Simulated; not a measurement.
**C5H9NO (N-methylpyrrolidone (NMP)): levels of theory compared**

We compute a comparison of 5 runs (HF/STO-3G, HF/3-21G, HF/6-31G**, PBE/6-31G, wB97X/6-31G) of C5H9NO (N-methylpyrrolidone (NMP)). 

Program for the calculation: unnamed code.

4 further runs of the same task are left out: 2 for a known fault of the program, 1 that didn't finish, 1 set aside as unsound or not needed. Runs told in other sessions of the task aren't counted.

## 1. The structure to begin with

C5H9NO: 16 atoms, total charge 0, spin state singlet. As SMILES, `CN1CCCC1=O`. Geometry: relaxed at PBE0-D4/def2-TZVP. This is one conformer, not always the lowest.

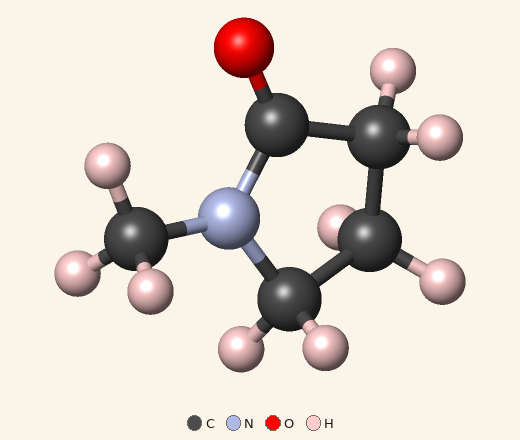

Viewed from a chosen angle; carbon dark grey, nitrogen light blue, oxygen red, hydrogen pink.

## 2. Energy and gradient at HF/STO-3G (run 1)

File input.yaml:

```yaml
basis:
  gaussian:
    orbitals: STO-3G
crystal:
  periodic: [false, false, false]
  atoms:
    - {symbol: C, position_ang: [-0.441180, -1.714950, -1.181340]}
    - {symbol: N, position_ang: [-0.155430, -0.517020, -0.450170]}
    - {symbol: C, position_ang: [0.883280, -0.449300, 0.547320]}
    - {symbol: C, position_ang: [0.944530, 1.040880, 0.890770]}
    - {symbol: C, position_ang: [-0.456630, 1.545550, 0.568860]}
    - {symbol: C, position_ang: [-0.985660, 0.561950, -0.457270]}
    - {symbol: O, position_ang: [-1.975570, 0.686800, -1.144780]}
    - {symbol: H, position_ang: [-1.291970, -1.514500, -1.832080]}
    - {symbol: H, position_ang: [0.416840, -2.016470, -1.789490]}
    - {symbol: H, position_ang: [-0.694990, -2.542020, -0.508100]}
    - {symbol: H, position_ang: [0.625200, -1.062180, 1.423320]}
    - {symbol: H, position_ang: [1.829820, -0.828310, 0.150620]}
    - {symbol: H, position_ang: [1.675140, 1.532150, 0.244480]}
    - {symbol: H, position_ang: [1.245770, 1.212450, 1.924020]}
    - {symbol: H, position_ang: [-0.495200, 2.561620, 0.178100]}
    - {symbol: H, position_ang: [-1.123940, 1.503340, 1.435720]}
hamiltonian:
  xc: hf
accuracy: high
output: {forces: true, orbitals: {seedname: orbitals}}
magnetization:
  spin_polarized: false
  initial_magnetization: 0
```

Run with:

```sh
$ dft run input.yaml --threads 1 --pin off --max-ram 3480MiB --events-out events.jsonl --progress --plain --runs-dir runs
```

Output (excerpt; [...] marks lines left out):

```text
Warning: RAYON_NUM_THREADS=1 ignored (pool sized by the plan → 1); use --threads N
Functional definition: HF
  name "HF"
[...]
1039 factors; integrals over basis functions are off by at most 2.2e-9 eV
[...]
mean field -8704.11217228 eV, -319.8702224722 hartree, gradient 2.6e-8 eV, S^2 0.000000; 0 other end points of the search recorded, 0 dependent functions left out
[...]
reference -8704.11217228 eV, -319.8702224722 hartree; 27, 27 occupied and 17, 17 virtual orbitals, 1039 factors
Total energy: -8704.11217228 eV, -319.8702224722 hartree
Atom 0 at    -0.441180    -1.714950    -1.181340 Å, force    -0.179468    -1.201171    -0.499251 eV/Å
Atom 1 at    -0.155430    -0.517020    -0.450170 Å, force     1.244577    -1.118237    -0.216031 eV/Å
Atom 2 at     0.883280    -0.449300     0.547320 Å, force     0.763057    -0.952353     0.639902 eV/Å
Atom 3 at     0.944530     1.040880     0.890770 Å, force     0.950170     0.633721     0.350261 eV/Å
Atom 4 at    -0.456630     1.545550     0.568860 Å, force    -0.670629     1.160298     0.780100 eV/Å
Atom 5 at    -0.985660     0.561950    -0.457270 Å, force    -1.506648     1.411250    -0.250160 eV/Å
Atom 6 at    -1.975570     0.686800    -1.144780 Å, force    -0.823655     0.074550    -0.666834 eV/Å
Atom 7 at    -1.291970    -1.514500    -1.832080 Å, force     0.044508    -0.075642    -0.016118 eV/Å
Atom 8 at     0.416840    -2.016470    -1.789490 Å, force    -0.122068    -0.039420     0.002687 eV/Å
Atom 9 at    -0.694990    -2.542020    -0.508100 Å, force     0.001863     0.018445    -0.167309 eV/Å
Atom 10 at     0.625200    -1.062180     1.423320 Å, force     0.109323     0.153355    -0.061165 eV/Å
Atom 11 at     1.829820    -0.828310     0.150620 Å, force    -0.034093     0.068912     0.060059 eV/Å
Atom 12 at     1.675140     1.532150     0.244480 Å, force    -0.154926    -0.087889     0.148296 eV/Å
Atom 13 at     1.245770     1.212450     1.924020 Å, force    -0.119277    -0.008703    -0.143764 eV/Å
Atom 14 at    -0.495200     2.561620     0.178100 Å, force     0.179759    -0.101033     0.127902 eV/Å
Atom 15 at    -1.123940     1.503340     1.435720 Å, force     0.317506     0.063918    -0.088576 eV/Å
Dipole moment:     0.447731    -0.150163     0.313704 e Å
```

It took 2.4 s on 1 thread of Arm Neoverse V2, shared host.

## 3. Energy and gradient at HF/3-21G (run 2)

File run.yaml:

```yaml
crystal:
  periodic: [false, false, false]
  atoms:
    - {symbol: C, position_ang: [-0.441180, -1.714950, -1.181340]}
    - {symbol: N, position_ang: [-0.155430, -0.517020, -0.450170]}
    - {symbol: C, position_ang: [0.883280, -0.449300, 0.547320]}
    - {symbol: C, position_ang: [0.944530, 1.040880, 0.890770]}
    - {symbol: C, position_ang: [-0.456630, 1.545550, 0.568860]}
    - {symbol: C, position_ang: [-0.985660, 0.561950, -0.457270]}
    - {symbol: O, position_ang: [-1.975570, 0.686800, -1.144780]}
    - {symbol: H, position_ang: [-1.291970, -1.514500, -1.832080]}
    - {symbol: H, position_ang: [0.416840, -2.016470, -1.789490]}
    - {symbol: H, position_ang: [-0.694990, -2.542020, -0.508100]}
    - {symbol: H, position_ang: [0.625200, -1.062180, 1.423320]}
    - {symbol: H, position_ang: [1.829820, -0.828310, 0.150620]}
    - {symbol: H, position_ang: [1.675140, 1.532150, 0.244480]}
    - {symbol: H, position_ang: [1.245770, 1.212450, 1.924020]}
    - {symbol: H, position_ang: [-0.495200, 2.561620, 0.178100]}
    - {symbol: H, position_ang: [-1.123940, 1.503340, 1.435720]}
basis:
  gaussian:
    orbitals: 3-21G.json
hamiltonian:
  xc: hf
accuracy: high
output: {forces: true, orbitals: {seedname: orbitals}}
```

The basis set 3-21G is read from a file made from the Basis Set Exchange's data (not shown).

Run with:

```sh
$ dft run run.yaml --threads 1 --pin off --max-ram 3480MiB --events-out events.jsonl --progress --plain --runs-dir runs
```

Output (excerpt; [...] marks lines left out):

```text
Warning: RAYON_NUM_THREADS=1 ignored (pool sized by the plan → 1); use --threads N
[... 2 set-up lines as earlier in the session ...]
[...]
2074 factors; integrals over basis functions are off by at most 9.2e-9 eV
[...]
mean field -8764.99523592 eV, -322.1076337927 hartree, gradient 2.4e-8 eV, S^2 0.000000; 0 other end points of the search recorded, 0 dependent functions left out
[...]
reference -8764.99523592 eV, -322.1076337927 hartree; 27, 27 occupied and 54, 54 virtual orbitals, 2074 factors
Total energy: -8764.99523592 eV, -322.1076337927 hartree
Atom 0 at    -0.441180    -1.714950    -1.181340 Å, force    -0.205881    -0.738287    -0.546720 eV/Å
Atom 1 at    -0.155430    -0.517020    -0.450170 Å, force    -0.391192     0.456461     0.025516 eV/Å
Atom 2 at     0.883280    -0.449300     0.547320 Å, force     0.753828    -1.019723     0.465299 eV/Å
[...]
Atom 6 at    -1.975570     0.686800    -1.144780 Å, force    -0.211111    -0.031607    -0.171519 eV/Å
Atom 7 at    -1.291970    -1.514500    -1.832080 Å, force     0.284427    -0.099727     0.194925 eV/Å
Atom 8 at     0.416840    -2.016470    -1.789490 Å, force    -0.266690     0.087184     0.173548 eV/Å
Atom 9 at    -0.694990    -2.542020    -0.508100 Å, force     0.069379     0.237753    -0.205891 eV/Å
Atom 10 at     0.625200    -1.062180     1.423320 Å, force     0.072870     0.278309    -0.289979 eV/Å
Atom 11 at     1.829820    -0.828310     0.150620 Å, force    -0.335451     0.186089     0.127328 eV/Å
Atom 12 at     1.675140     1.532150     0.244480 Å, force    -0.264620    -0.156298     0.153249 eV/Å
Atom 13 at     1.245770     1.212450     1.924020 Å, force    -0.163234    -0.048350    -0.316394 eV/Å
Atom 14 at    -0.495200     2.561620     0.178100 Å, force     0.060628    -0.338950     0.091450 eV/Å
Atom 15 at    -1.123940     1.503340     1.435720 Å, force     0.262021    -0.023127    -0.205489 eV/Å
Dipole moment:     0.661082    -0.203700     0.459538 e Å
```

It took 3.9 s on 1 thread of Arm Neoverse V2, shared host.

## 4. Energy and gradient at HF/6-31G(d,p) (spherical functions) (run 3)

File run.yaml:

```yaml
crystal:
  periodic: [false, false, false]
  atoms:
    - symbol: C
      position_ang: [-0.441180, -1.714950, -1.181340]
    - symbol: N
      position_ang: [-0.155430, -0.517020, -0.450170]
    - symbol: C
      position_ang: [0.883280, -0.449300, 0.547320]
    - symbol: C
      position_ang: [0.944530, 1.040880, 0.890770]
    - symbol: C
      position_ang: [-0.456630, 1.545550, 0.568860]
    - symbol: C
      position_ang: [-0.985660, 0.561950, -0.457270]
    - symbol: O
      position_ang: [-1.975570, 0.686800, -1.144780]
    - symbol: H
      position_ang: [-1.291970, -1.514500, -1.832080]
    - symbol: H
      position_ang: [0.416840, -2.016470, -1.789490]
    - symbol: H
      position_ang: [-0.694990, -2.542020, -0.508100]
    - symbol: H
      position_ang: [0.625200, -1.062180, 1.423320]
    - symbol: H
      position_ang: [1.829820, -0.828310, 0.150620]
    - symbol: H
      position_ang: [1.675140, 1.532150, 0.244480]
    - symbol: H
      position_ang: [1.245770, 1.212450, 1.924020]
    - symbol: H
      position_ang: [-0.495200, 2.561620, 0.178100]
    - symbol: H
      position_ang: [-1.123940, 1.503340, 1.435720]
basis:
  gaussian:
    orbitals: 6-31G_st__st_-spherical.json
total_charge: 0
hamiltonian:
  xc: hf
output: {forces: true, orbitals: {seedname: orbitals}}
accuracy: high
```

The basis set 6-31G** is read from a file made from the Basis Set Exchange's data (not shown).

Run with:

```sh
$ dft run run.yaml --threads 1 --pin off --max-ram 3480MiB --events-out events.jsonl --progress --plain --runs-dir runs
```

Output (excerpt; [...] marks lines left out):

```text
Warning: RAYON_NUM_THREADS=1 ignored (pool sized by the plan → 1); use --threads N
[... 2 set-up lines as earlier in the session ...]
[...]
3596 factors; integrals over basis functions are off by at most 1.0e-8 eV
[...]
mean field -8814.44927312 eV, -323.9250361387 hartree, gradient 8.3e-8 eV, S^2 0.000000; 0 other end points of the search recorded, 0 dependent functions left out
[...]
reference -8814.44927312 eV, -323.9250361387 hartree; 27, 27 occupied and 116, 116 virtual orbitals, 3596 factors
Total energy: -8814.44927312 eV, -323.9250361387 hartree
Atom 0 at    -0.441180    -1.714950    -1.181340 Å, force    -0.236923    -0.388311    -0.319540 eV/Å
Atom 1 at    -0.155430    -0.517020    -0.450170 Å, force    -0.268583     0.445835    -0.043102 eV/Å
Atom 2 at     0.883280    -0.449300     0.547320 Å, force     0.240229    -0.409945     0.208296 eV/Å
[...]
Atom 6 at    -1.975570     0.686800    -1.144780 Å, force     1.021879    -0.061992     0.731457 eV/Å
Atom 7 at    -1.291970    -1.514500    -1.832080 Å, force     0.309586    -0.133217     0.192947 eV/Å
Atom 8 at     0.416840    -2.016470    -1.789490 Å, force    -0.220628     0.082815     0.163308 eV/Å
Atom 9 at    -0.694990    -2.542020    -0.508100 Å, force     0.072930     0.213360    -0.180559 eV/Å
Atom 10 at     0.625200    -1.062180     1.423320 Å, force     0.088802     0.178721    -0.248715 eV/Å
Atom 11 at     1.829820    -0.828310     0.150620 Å, force    -0.272992     0.106496     0.110772 eV/Å
Atom 12 at     1.675140     1.532150     0.244480 Å, force    -0.170141    -0.107994     0.165267 eV/Å
Atom 13 at     1.245770     1.212450     1.924020 Å, force    -0.080471    -0.010467    -0.243773 eV/Å
Atom 14 at    -0.495200     2.561620     0.178100 Å, force     0.013356    -0.248043     0.100926 eV/Å
Atom 15 at    -1.123940     1.503340     1.435720 Å, force     0.176340     0.003511    -0.216449 eV/Å
Dipole moment:     0.694356    -0.210003     0.466176 e Å
```

Wall time 20 s (1 thread of Arm Neoverse V2, shared host); peak memory 0.66 GiB.

Run 4 isn't shown in full; the table further down has it.

## 5. Energy and gradient at wB97X/6-31G (run 5)

Changes to input.yaml since step 2:

```diff
@@ -1,4 +1 @@
-basis:
-  gaussian:
-    orbitals: STO-3G
 crystal:
@@ -7,3 +4,3 @@
     - {symbol: C, position_ang: [-0.441180, -1.714950, -1.181340]}
-    - {symbol: N, position_ang: [-0.155430, -0.517020, -0.450170]}
+    - {symbol: "N", position_ang: [-0.155430, -0.517020, -0.450170]}
     - {symbol: C, position_ang: [0.883280, -0.449300, 0.547320]}
@@ -22,8 +19,6 @@
     - {symbol: H, position_ang: [-1.123940, 1.503340, 1.435720]}
-hamiltonian:
-  xc: hf
+basis:
+  gaussian: {orbitals: 6-31G}
+hamiltonian: {xc: {name: wB97X}}
 accuracy: high
 output: {forces: true, orbitals: {seedname: orbitals}}
-magnetization:
-  spin_polarized: false
-  initial_magnetization: 0
```

Run with:

```sh
$ dft run input.yaml --threads 1 --pin off --max-ram 3480MiB --events-out events.jsonl --progress --plain --runs-dir runs
```

Output (excerpt; [...] marks lines left out):

```text
Warning: RAYON_NUM_THREADS=1 ignored (pool sized by the plan → 1); use --threads N
Functional definition: wB97X
  name "wB97X"
[...]
      + exact_x_lr(omega)
[...]
      + integral(e_c_pw_opposite_spin*poly(b97_u_opposite, 1, cos1, cos2, cos3, cos4))
2233 factors; integrals over basis functions are off by at most 3.6e-9 eV
450 factors; integrals over basis functions are off by at most 1.5e-9 eV
[...]
mean field -8864.45100879 eV, -325.7625660324 hartree, gradient 7.2e-8 eV, S^2 0.000000; 0 other end points of the search recorded, 0 dependent functions left out
[...]
reference -8864.45100634 eV, -325.7625659422 hartree; 27, 27 occupied and 54, 54 virtual orbitals, 2233 factors
Total energy: -8864.45100634 eV, -325.7625659422 hartree
Atom 0 at    -0.441180    -1.714950    -1.181340 Å, force    -0.005633    -0.343741    -0.219565 eV/Å
[...]
Atom 6 at    -1.975570     0.686800    -1.144780 Å, force    -2.023548     0.248765    -1.388783 eV/Å
Atom 7 at    -1.291970    -1.514500    -1.832080 Å, force    -0.059306    -0.011342    -0.063682 eV/Å
Atom 8 at     0.416840    -2.016470    -1.789490 Å, force     0.028992    -0.021814    -0.053574 eV/Å
Atom 9 at    -0.694990    -2.542020    -0.508100 Å, force    -0.027922    -0.053679     0.030647 eV/Å
Atom 10 at     0.625200    -1.062180     1.423320 Å, force    -0.014684    -0.031424     0.048681 eV/Å
Atom 11 at     1.829820    -0.828310     0.150620 Å, force     0.055822    -0.013032    -0.026241 eV/Å
Atom 12 at     1.675140     1.532150     0.244480 Å, force     0.075092     0.062257    -0.039393 eV/Å
Atom 13 at     1.245770     1.212450     1.924020 Å, force    -0.000499     0.026644     0.079297 eV/Å
Atom 14 at    -0.495200     2.561620     0.178100 Å, force     0.021233     0.071237    -0.026049 eV/Å
Atom 15 at    -1.123940     1.503340     1.435720 Å, force    -0.016252     0.040006     0.101739 eV/Å
Dipole moment:     0.675505    -0.247178     0.445686 e Å
```

It took 54 s on 1 thread of Arm Neoverse V2, shared host; peak memory 0.64 GiB.

## 6. The series

```csv
run,level,energy (Eh),dipole moment (D),HOMO energy (eV),LUMO energy (eV),wall time
1,HF/STO-3G,-319.870222,2.72,-7.33,9.27,2.4 s
2,HF/3-21G,-322.107634,3.99,-9.68,5.68,3.9 s
3,HF/6-31G** (spherical functions),-323.925036,4.14,-9.92,5.51,20 s
4,PBE/6-31G,-325.445045,3.83,-5.15,0.18,14 s
5,wB97X/6-31G,-325.762566,4.06,-8.94,3.50,54 s
```

## 7. What came out

| quantity | value |
| --- | --- |
| run 5: total energy | -325.76257 Eh |
| run 5: dipole moment | 4.06 D |
| run 5: HOMO energy | -8.94 eV |
| run 5: LUMO energy | 3.50 eV |
| run 5: HOMO–LUMO gap | 12.43 eV |
| run 5: largest force on an atom | 2.467 eV/Å |

In words: The dipole moment (its size) runs from 2.72 D (HF/STO-3G) to 4.14 D (HF/6-31G**). The HOMO–LUMO gap runs from 5.33 eV (PBE/6-31G) to 16.60 eV (HF/STO-3G). The two ends differ in method and basis. Totals of different functionals can't be ranked against each other. In run 1 the basis is minimal, so the values are rough. All runs together took 94 s, the longest 54 s.
